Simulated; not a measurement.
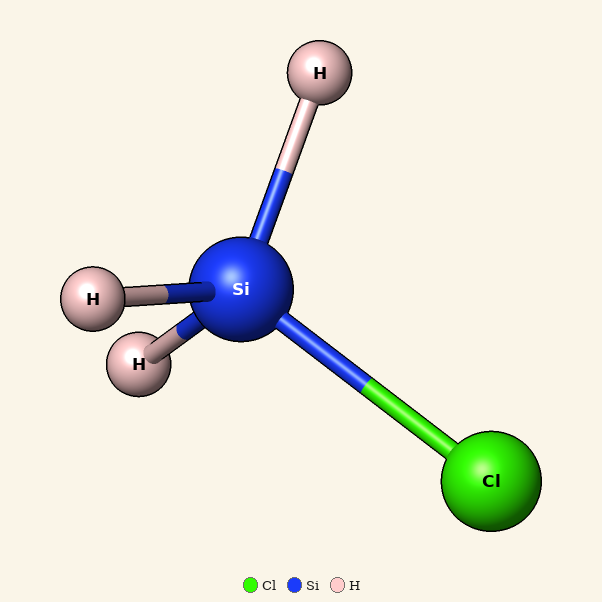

Sticks follow a distance rule. Harmonic vibrations computed with RKS PBE0-D4/def2-TZVP at a stationary point of the same level.

### Minimum or transition state?

A minimum: no imaginary frequency, and the lowest mode lies at 552 cm⁻¹.

### How many vibrational modes are there, and where do they lie?

9 modes: 552, 656, 656, 944, 947, 947, 2248, 2261, 2261 cm⁻¹.

Timing: the PBE0-D4/def2-TZVP vibrational analysis behind this (5 atoms in its input) took 7 s of wall time on 4 threads of Arm Neoverse V1. The host was shared with other jobs. The program was a development build.
